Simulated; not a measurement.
## Run report: Sn18Ti6O48, single-point calculation (part 1 of 2)

The run: single-point calculation of Sn18Ti6O48 (72 atoms in the cell). Method and program: DFT, HSE06, PAW, plane waves (unnamed code).

The structure was built on a prototype by a generator; it need not be a known phase.

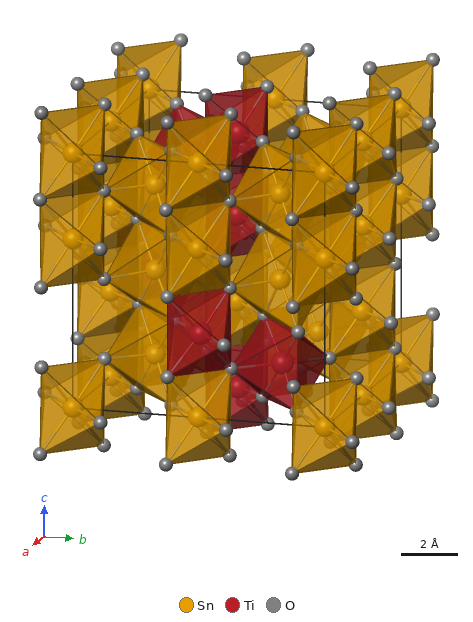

Fig. 1: The structure as given in the input (polyhedral view of the cell of the calculation, seen slightly off an axis; polyhedra are completed across the faces of the cell). An atom can appear more than once, as a periodic image.

## Input
```yaml
crystal:
  lattice:
    - [9.447992, 0.000000, 0.000000]
    - [0.000000, 9.458751, 0.000000]
    - [0.000000, 0.000000, 9.454172]
  atoms:
    - { symbol: Sn, position: [0.001879, 0.001022, 0.002877] }
    - { symbol: Sn, position: [0.001990, 0.001218, 0.664617] }
    - { symbol: Sn, position: [0.000376, 0.498166, 0.002338] }
    - { symbol: Sn, position: [0.002719, 0.495603, 0.665112] }
    - { symbol: Sn, position: [0.499078, 0.999492, 0.999991] }
    - { symbol: Sn, position: [0.500988, 0.997540, 0.332408] }
    - { symbol: Sn, position: [0.497065, 0.001347, 0.667586] }
    - { symbol: Sn, position: [0.500980, 0.500445, 0.332964] }
    - { symbol: Sn, position: [0.249551, 0.252487, 0.163726] }
    - { symbol: Sn, position: [0.248190, 0.252196, 0.503504] }
    - { symbol: Sn, position: [0.248693, 0.746124, 0.167693] }
    - { symbol: Sn, position: [0.248773, 0.745578, 0.498744] }
    - { symbol: Sn, position: [0.251025, 0.747722, 0.833438] }
    - { symbol: Sn, position: [0.750405, 0.251699, 0.167790] }
    - { symbol: Sn, position: [0.750203, 0.252074, 0.498709] }
    - { symbol: Sn, position: [0.747870, 0.249619, 0.833519] }
    - { symbol: Sn, position: [0.749656, 0.746466, 0.498277] }
    - { symbol: Sn, position: [0.748807, 0.746308, 0.836222] }
    - { symbol: Ti, position: [0.006521, 0.005787, 0.333091] }
    - { symbol: Ti, position: [0.994319, 0.504648, 0.329864] }
    - { symbol: Ti, position: [0.508558, 0.507547, 0.997632] }
    - { symbol: Ti, position: [0.500895, 0.500041, 0.673384] }
    - { symbol: Ti, position: [0.258500, 0.259375, 0.836348] }
    - { symbol: Ti, position: [0.757007, 0.758419, 0.173162] }
    - { symbol: O, position: [0.154252, 0.156494, 0.993044] }
    - { symbol: O, position: [0.151015, 0.148092, 0.333103] }
    - { symbol: O, position: [0.154225, 0.156246, 0.674240] }
    - { symbol: O, position: [0.148949, 0.653181, 0.000258] }
    - { symbol: O, position: [0.149453, 0.644718, 0.332915] }
    - { symbol: O, position: [0.150421, 0.651848, 0.666754] }
    - { symbol: O, position: [0.654711, 0.150152, 0.001313] }
    - { symbol: O, position: [0.648887, 0.156386, 0.333127] }
    - { symbol: O, position: [0.653208, 0.151661, 0.665673] }
    - { symbol: O, position: [0.650746, 0.647931, 0.006562] }
    - { symbol: O, position: [0.652561, 0.654681, 0.325065] }
    - { symbol: O, position: [0.649049, 0.646323, 0.667519] }
    - { symbol: O, position: [0.348006, 0.348535, 0.990371] }
    - { symbol: O, position: [0.349650, 0.345466, 0.333663] }
    - { symbol: O, position: [0.348894, 0.349498, 0.676427] }
    - { symbol: O, position: [0.345122, 0.847041, 0.000926] }
    - { symbol: O, position: [0.353134, 0.838432, 0.333098] }
    - { symbol: O, position: [0.342964, 0.848903, 0.665773] }
    - { symbol: O, position: [0.849718, 0.345115, 0.000072] }
    - { symbol: O, position: [0.845712, 0.356995, 0.332906] }
    - { symbol: O, position: [0.851192, 0.343080, 0.666973] }
    - { symbol: O, position: [0.846131, 0.841457, 0.010348] }
    - { symbol: O, position: [0.845941, 0.847527, 0.323953] }
    - { symbol: O, position: [0.848404, 0.843910, 0.665918] }
    - { symbol: O, position: [0.093913, 0.403963, 0.175517] }
    - { symbol: O, position: [0.094013, 0.403843, 0.490547] }
    - { symbol: O, position: [0.104120, 0.400953, 0.834387] }
    - { symbol: O, position: [0.097127, 0.905173, 0.176398] }
    - { symbol: O, position: [0.093859, 0.902511, 0.489287] }
    - { symbol: O, position: [0.094303, 0.898716, 0.834270] }
    - { symbol: O, position: [0.592285, 0.402899, 0.155974] }
    - { symbol: O, position: [0.594596, 0.406068, 0.509959] }
    - { symbol: O, position: [0.594765, 0.408494, 0.833624] }
    - { symbol: O, position: [0.602586, 0.898367, 0.165501] }
    - { symbol: O, position: [0.598221, 0.901747, 0.500848] }
    - { symbol: O, position: [0.595473, 0.899477, 0.833536] }
    - { symbol: O, position: [0.400626, 0.095666, 0.166684] }
    - { symbol: O, position: [0.400425, 0.096635, 0.499070] }
    - { symbol: O, position: [0.400890, 0.103027, 0.834277] }
    - { symbol: O, position: [0.401463, 0.589540, 0.155997] }
    - { symbol: O, position: [0.404313, 0.591597, 0.510079] }
    - { symbol: O, position: [0.409711, 0.594527, 0.833387] }
    - { symbol: O, position: [0.906967, 0.097504, 0.176362] }
    - { symbol: O, position: [0.904564, 0.094648, 0.489406] }
    - { symbol: O, position: [0.898035, 0.092018, 0.834288] }
    - { symbol: O, position: [0.901905, 0.598437, 0.175293] }
    - { symbol: O, position: [0.905042, 0.593992, 0.492215] }
    - { symbol: O, position: [0.900873, 0.592674, 0.833423] }
  symmetry: { detect: false }
kpoints:
  mp_grid: { grid: [1, 1, 1], shift: [0.25, 0.25, 0.25] }
hamiltonian:
  xc: hse06
scf:
  occupations: { method: fermi_dirac, width: 0.01 }
output:
  forces: true
  eigenvalues: true
  populations: true
  eigenstates: { kpoints: [[0.25, 0.25, 0.25]], e_range: [-6.0, 6.0], localisation: true }
```

Launched with:
```bash
dft run in.yaml --threads 4 --pin off --max-ram 61750MiB --runs-dir r --events-out ev --progress --plain --backend cuda --devices 0, --max-vram 37GiB
```

## The program's output
```
Pseudopotentials: kind: paw
Functional definition: HSE06
  parameter a = 0.25
  parameter omega = 0.11/bohr
  exchange = pbe_x - a*pbe_x_sr(omega) + a*exact_x_sr(omega)
  correlation = pbe_c
Crystal: 72 atoms, lattice volume = 844.883 Å³
Basis set: ecut = 420 eV, 16519 PW (Γ), exchange–correlation on 128×128×128 points (8 copies of the dense FFT grid, shifted against one another)
Bands: 378, of which v1, the nominal top of the filled ones, is band 306 counted from 1 (305 counted from 0)
Symmetry: 1 space group operations
k-points: 1
Non-local potential: Sn, projectors of the file, l = 0: 2, l = 1: 2, l = 2: 2, l = 3: 2
Non-local potential: Ti, projectors of the file, l = 0: 3, l = 1: 2, l = 2: 3, l = 3: 1
Non-local potential: O, projectors of the file, l = 0: 2, l = 1: 2, l = 2: 1
PAW form: soft (Blöchl's): semilocal exchange-correlation on the pseudo side does not see the compensation charge
PAW frozen core: Sn, regenerated for the run's functional, and the local potential with it (the file was generated under x = pbe(κ = 0.804, μ = 0.2195149727645171), c = pbe(β = 0.06672455060314922))
PAW frozen core: Ti, regenerated for the run's functional, and the local potential with it (the file was generated under x = pbe(κ = 0.804, μ = 0.2195149727645171), c = pbe(β = 0.06672455060314922))
PAW frozen core: O, regenerated for the run's functional, and the local potential with it (the file was generated under x = pbe(κ = 0.804, μ = 0.2195149727645171), c = pbe(β = 0.06672455060314922))
PAW one-centre angular grid: Sn, 590 points (default); XC on 64 Gauss nodes
PAW one-centre angular grid: Ti, 590 points (default); XC on 64 Gauss nodes
PAW one-centre angular grid: O, 110 points (default); XC on 96 Gauss nodes
Initial density: superposition of atomic densities (neutral atoms: chi_scale 0, normalization atom), corrected by the library's trained network
Initial wavefunctions: pseudopotential atomic-orbital guess
Functional: x = pbe(κ = 0.804, μ = 0.2195149727645171), c = pbe(β = 0.06672455060314922), warm-up for x = pbe(κ = 0.804, μ = 0.2195149727645171) + 0.25 (exact − pbe) at short range (hse, ω = 0.20786987370883472 Å⁻¹), c = pbe(β = 0.06672455060314922); HSE06 as pw.x's `hse` composes it (authors' and Libxc's form: `xc: wpbeh`)
SCF iter   1: F=—  HF=-150691.644453 eV  |F-HF|=—  |Δ(HF+E_count)|=         —  Δρ=3.04e-3  dr2=7.84e-2  ethr=1.77e-3  ⟨swp⟩=7.0  Hψ=1696  notcnv=0
preconditioner: auto → none  [insulator: Δε(μ)=2.551 eV  Ē_g=16.713 eV  σ=0.010 eV  W_gap=1.00  n_scr=250 (ndim 8)  ℏωp=30.3 eV  f_vac=0.026  D(μ)=0.00/eV (n_scr^D=0)]
SCF iter   2: F=—  HF=-150691.676060 eV  |F-HF|=—  |Δ(HF+E_count)|=   3.16e-2  Δρ=3.43e-3  dr2=1.18e-1  ethr=1.28e-5  ⟨swp⟩=18.0  Hψ=1350  notcnv=0  defer=3
SCF iter   3: F=—  HF=-150691.657379 eV  |F-HF|=—  |Δ(HF+E_count)|=   1.87e-2  Δρ=1.12e-3  dr2=1.04e-2  ethr=1.28e-5  ⟨swp⟩=7.0  Hψ=997  notcnv=0  defer=1
SCF iter   4: F=—  HF=-150691.659217 eV  |F-HF|=—  |Δ(HF+E_count)|=   1.84e-3  Δρ=8.86e-4  dr2=7.51e-3  ethr=1.70e-6  ⟨swp⟩=8.0  Hψ=1057  notcnv=0  defer=3
iter 5 solved again at ethr=2.99e-8 eV; its pass at ethr=1.23e-6 eV (dr2=1.83e-4 eV) is discarded
SCF iter   5: F=-150691.658231 eV  HF=-150691.658227 eV  |F-HF|=3.76e-6  |Δ(HF+E_count)|=   9.89e-4  Δρ=1.80e-4  dr2=1.58e-4  ethr=2.99e-8  ⟨swp⟩=7.0  Hψ=1680  notcnv=0  defer=1
eigensolver tolerance schedule: the retry pair's looser diagonalisation over-reported the residual by 0.16 of it (diagonalisation noise at 0.16 of the residual, at the tolerance the schedule requests for it); recorded, not acted on — ethr = c·dr2/N_el stays at c = 1.0e-1
SCF 1 stopped early in 5 iterations: F = -150691.658231 eV  dr2 = 1.58e-4
  greatest PAW one-centre occupation: 0.999 electrons in one spin orbital (limit 2), on the Ti atom at site 19 (counted from 0), in its partial waves of l = 0
Initial density: handed on by an earlier stage of this run
Initial wavefunctions: those handed on with the density
Functional: x = pbe(κ = 0.804, μ = 0.2195149727645171) + 0.25 (exact − pbe) at short range (hse, ω = 0.20786987370883472 Å⁻¹), c = pbe(β = 0.06672455060314922); HSE06 as pw.x's `hse` composes it (authors' and Libxc's form: `xc: wpbeh`)
Exchange kernel: α = 0.2500, screened, ω = 0.2079 Å⁻¹, Wigner–Seitz truncation, v(0) = 877.0963 eV·Å³, q-mesh 1×1×1, nearest image of the exchange supercell L = 9.45 Å, pair-density grid 48×48×48, without the augmentation charges, whose exchange is taken in its separable form (sized by the pseudopotential files, 64×64×64 at the most)
Frozen-core exchange: fock
SCF iter   1: F=—  HF=-150756.647881 eV  |F-HF|=—  |Δ(HF+E_count)|=         —  Δρ=2.05e-2  dr2=5.21e0  ethr=2.59e-7  ⟨swp⟩=15.0  Hψ=2241  notcnv=0
preconditioner: auto → none  [insulator: Δε(μ)=4.612 eV  Ē_g=19.577 eV  σ=0.010 eV  W_gap=1.00  n_scr=250 (ndim 8)  ℏωp=30.3 eV  f_vac=0.027  D(μ)=0.00/eV (n_scr^D=0)]
SCF iter   2: F=—  HF=-150756.392826 eV  |F-HF|=—  |Δ(HF+E_count)|=   2.55e-1  Δρ=2.16e-2  dr2=5.47e0  ethr=2.59e-7  ⟨swp⟩=7.0  Hψ=1883  notcnv=0
SCF iter   3: F=—  HF=-150755.375882 eV  |F-HF|=—  |Δ(HF+E_count)|=    1.02e0  Δρ=4.98e-3  dr2=2.03e-1  ethr=2.59e-7  ⟨swp⟩=6.0  Hψ=1856  notcnv=0
SCF iter   4: F=—  HF=-150755.695223 eV  |F-HF|=—  |Δ(HF+E_count)|=   3.19e-1  Δρ=2.34e-3  dr2=5.04e-2  ethr=2.59e-7  ⟨swp⟩=6.0  Hψ=1693  notcnv=0
SCF iter   5: F=—  HF=-150755.684704 eV  |F-HF|=—  |Δ(HF+E_count)|=   1.05e-2  Δρ=9.26e-4  dr2=8.71e-3  ethr=2.59e-7  ⟨swp⟩=5.0  Hψ=1462  notcnv=0
SCF iter   6: F=—  HF=-150755.688452 eV  |F-HF|=—  |Δ(HF+E_count)|=   3.75e-3  Δρ=7.24e-4  dr2=4.79e-3  ethr=2.59e-7  ⟨swp⟩=7.0  Hψ=1264  notcnv=0
SCF iter   7: F=—  HF=-150755.687489 eV  |F-HF|=—  |Δ(HF+E_count)|=   9.63e-4  Δρ=2.14e-4  dr2=5.12e-4  ethr=2.59e-7  ⟨swp⟩=4.0  Hψ=873  notcnv=0
SCF iter   8: F=—  HF=-150755.687870 eV  |F-HF|=—  |Δ(HF+E_count)|=   3.81e-4  Δρ=1.85e-4  dr2=3.60e-4  ethr=7.05e-8  ⟨swp⟩=7.0  Hψ=900  notcnv=0  defer=5
SCF iter   9: F=-150755.687775 eV  HF=-150755.687800 eV  |F-HF|=2.58e-5  |Δ(HF+E_count)|=   6.96e-5  Δρ=5.30e-5  dr2=5.62e-5  ethr=5.39e-8  ⟨swp⟩=6.0  Hψ=776  notcnv=0  defer=2
SCF 2 stopped early in 9 iterations: F = -150755.687775 eV  dr2 = 5.62e-5
  Residual-converged pass: ⟨swp⟩=4.0  Hψ=1135  notcnv=0  max |occ|·‖R‖ = 5.5e-6 eV (tolerance 6.7e-6 eV)  dr2=5.65e-5  dr2_onsite=2.99e-6  max |Δocc| = 0.0e0
  greatest PAW one-centre occupation: 1.000 electrons in one spin orbital (limit 2), on the Ti atom at site 19 (counted from 0), in its partial waves of l = 0
hybrid outer 1: dexx = +3.832e-1 eV, tail = 1.16e-3 eV
SCF iter   1: F=—  HF=-150755.675152 eV  |F-HF|=—  |Δ(HF+E_count)|=         —  Δρ=8.56e-5  dr2=4.25e-5  ethr=9.48e-7  ⟨swp⟩=13.0  Hψ=879  notcnv=0
preconditioner: auto → none  [insulator: Δε(μ)=4.241 eV  Ē_g=19.251 eV  σ=0.010 eV  W_gap=1.00  n_scr=250 (ndim 8)  ℏωp=30.3 eV  f_vac=0.032  D(μ)=0.00/eV (n_scr^D=0)]
SCF iter   2: F=—  HF=-150755.675166 eV  |F-HF|=—  |Δ(HF+E_count)|=   1.48e-5  Δρ=2.99e-5  dr2=1.46e-5  ethr=5.82e-9  ⟨swp⟩=4.0  Hψ=1146  notcnv=0
SCF iter   3: F=—  HF=-150755.675198 eV  |F-HF|=—  |Δ(HF+E_count)|=   3.15e-5  Δρ=2.81e-5  dr2=7.62e-6  ethr=1.08e-9  ⟨swp⟩=7.0  Hψ=1182  notcnv=0  defer=2
SCF iter   4: F=—  HF=-150755.675197 eV  |F-HF|=—  |Δ(HF+E_count)|=   1.31e-6  Δρ=8.79e-6  dr2=4.47e-7  ethr=1.06e-9  ⟨swp⟩=3.0  Hψ=688  notcnv=0
SCF iter   5: F=—  HF=-150755.675197 eV  |F-HF|=—  |Δ(HF+E_count)|=   7.62e-7  Δρ=6.25e-6  dr2=4.37e-7  ethr=6.18e-11  ⟨swp⟩=9.0  Hψ=1146  notcnv=0  defer=3
SCF iter   6: F=—  HF=-150755.675197 eV  |F-HF|=—  |Δ(HF+E_count)|=   3.72e-8  Δρ=4.15e-6  dr2=2.13e-7  ethr=6.18e-11  ⟨swp⟩=5.0  Hψ=816  notcnv=0  defer=2
SCF iter   7: F=-150755.675197 eV  HF=-150755.675197 eV  |F-HF|=3.81e-9  |Δ(HF+E_count)|=   4.81e-8  Δρ=7.78e-7  dr2=8.14e-9  ethr=3.37e-11  ⟨swp⟩=5.0  Hψ=700  notcnv=0
SCF 3 converged in 7 iterations: F = -150755.675197 eV  dr2 = 8.14e-9
  Residual-converged pass: ⟨swp⟩=3.0  Hψ=828  notcnv=0  max |occ|·‖R‖ = 1.7e-6 eV (tolerance 2.7e-6 eV)  dr2=7.91e-9  dr2_onsite=4.13e-10  max |Δocc| = 0.0e0
hybrid outer 2: dexx = +2.866e-5 eV, tail = 6.39e-7 eV, Δε = 4.30e-3 eV (about 1.20e-4 eV left of the loop's levels), ΔF = 1.07e-2 eV/Å (tail 1.45e-3)
SCF iter   1: F=—  HF=-150755.675190 eV  |F-HF|=—  |Δ(HF+E_count)|=         —  Δρ=2.52e-6  dr2=7.33e-8  ethr=5.22e-10  ⟨swp⟩=18.0  Hψ=1032  notcnv=0
preconditioner: auto → none  [insulator: Δε(μ)=4.240 eV  Ē_g=19.251 eV  σ=0.010 eV  W_gap=1.00  n_scr=250 (ndim 8)  ℏωp=30.3 eV  f_vac=0.032  D(μ)=0.00/eV (n_scr^D=0)]
SCF iter   2: F=-150755.675190 eV  HF=-150755.675190 eV  |F-HF|=3.78e-9  |Δ(HF+E_count)|=   1.67e-8  Δρ=6.86e-7  dr2=9.27e-9  ethr=1.03e-11  ⟨swp⟩=3.0  Hψ=725  notcnv=0
SCF 4 converged in 2 iterations: F = -150755.675190 eV  dr2 = 9.27e-9
  Residual-converged pass: ⟨swp⟩=3.0  Hψ=731  notcnv=0  max |occ|·‖R‖ = 3.4e-6 eV (tolerance 3.9e-6 eV)  dr2=9.36e-9  dr2_onsite=6.34e-10  max |Δocc| = 0.0e0
```

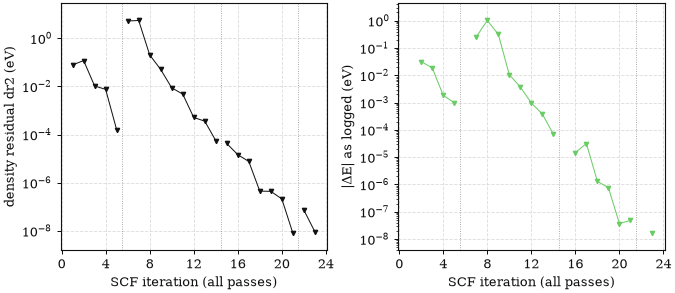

Fig. 2: Convergence of the self-consistent field: density residual dr2 and size of the energy change against the SCF iteration. The run starts with a semilocal functional; after that each stretch between dotted lines is one SCF of the hybrid functional between two exact rebuilds of the exchange operator by the outer loop. Early passes are stopped at a loose threshold. The passes take 5, 9, 7 and 2 iterations.

Time and hardware: the HSE06 single point behind this (72 atoms in its input) took 43 s on one NVIDIA H100 GPU, with 4 threads of AMD EPYC 7R13. The host was shared with other jobs. The unnamed code was a development build.
